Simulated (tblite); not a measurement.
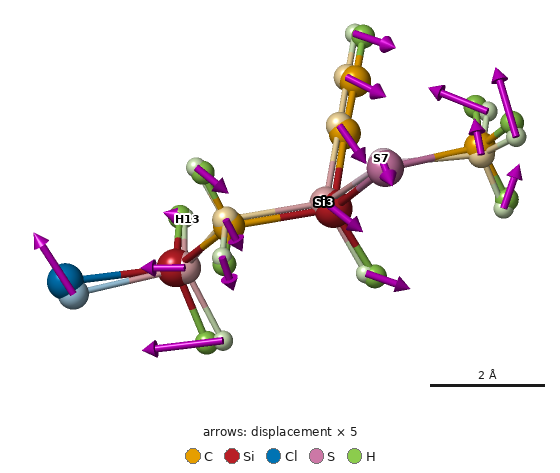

A relaxation of C$_{4}$H$_{9}$ClSSi$_{2}$. The starting structure is drawn faded, the final one solid; purple arrows show the displacements, magnified 5 times. The two geometries are superimposed by the best rigid fit.

A ball-and-stick model, seen from a free direction.

Method: GFN2-xTB geometry optimisation, gas phase (tblite). 

**Describe the change and its energy.**

The largest move after the best rigid fit is that of an H atom, 0.30 Å. Largest moves by element: H 0.30 Å, Cl 0.26 Å, C 0.18 Å, Si 0.17 Å, S 0.11 Å. Near-neighbour distances that change, for instance: C–Si 1.837 → 1.890 Å, Cl–Si 2.051 → 2.015 Å, C–Si 1.880 → 1.851 Å, H–Si 1.487 → 1.460 Å. Bond angles that change, for instance: Si–C–Si 104.7° → 113.1°, Si–S–C 103.1° → 99.1°, C–C–Si 178.7° → 175.3°. Over 102 geometry steps the energy falls by 4.58 kcal/mol.

The GFN2-xTB geometry optimisation behind this (17 atoms in its input) took 1.8 s on one thread of Arm Neoverse N1, with a peak memory of 0.18 GiB. The host was shared, so the time is rough.
